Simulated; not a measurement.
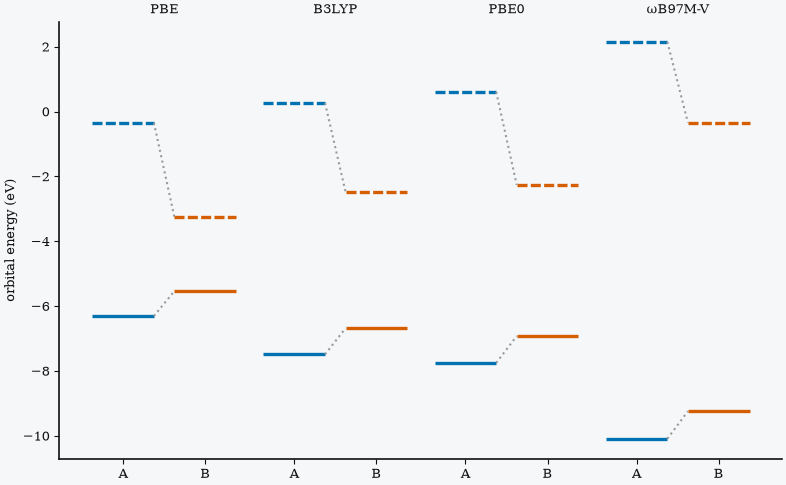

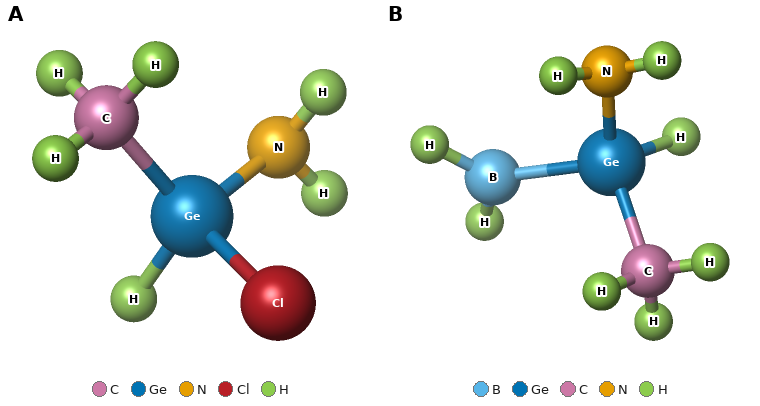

One change: A, CH₆ClGeN (SMILES [CH3][Ge@@H]([NH2])[Cl]), becomes B, CH₈BGeN (SMILES [BH2][Ge@H]([CH3])[NH2]). Cl on Ge is replaced by BH₂. HOMO (solid) and LUMO (dashed) computed in def2-TZVPP at PBE0-D4/def2-TZVP geometries, both minima by their frequencies, gas phase. Empty levels above zero depend strongly on the basis.

> What does the change do to HOMO and LUMO?

PBE: the HOMO rises by 0.77 eV, the LUMO falls by 2.92 eV, and the separation goes from 5.96 to 2.27 eV. B3LYP: the HOMO rises by 0.81 eV, the LUMO falls by 2.74 eV, and the separation goes from 7.75 to 4.20 eV. PBE0: the HOMO rises by 0.83 eV, the LUMO falls by 2.87 eV, and the separation goes from 8.36 to 4.66 eV. ωB97M-V: the HOMO rises by 0.85 eV, the LUMO falls by 2.49 eV, and the separation goes from 12.24 to 8.90 eV.

> Do the functionals agree on the effect?

They agree on the direction for both levels; the HOMO shift lies between 0.77 and 0.85 eV and the LUMO shift between −2.92 and −2.49 eV, while the separations themselves differ by up to 6.6 eV between functionals.
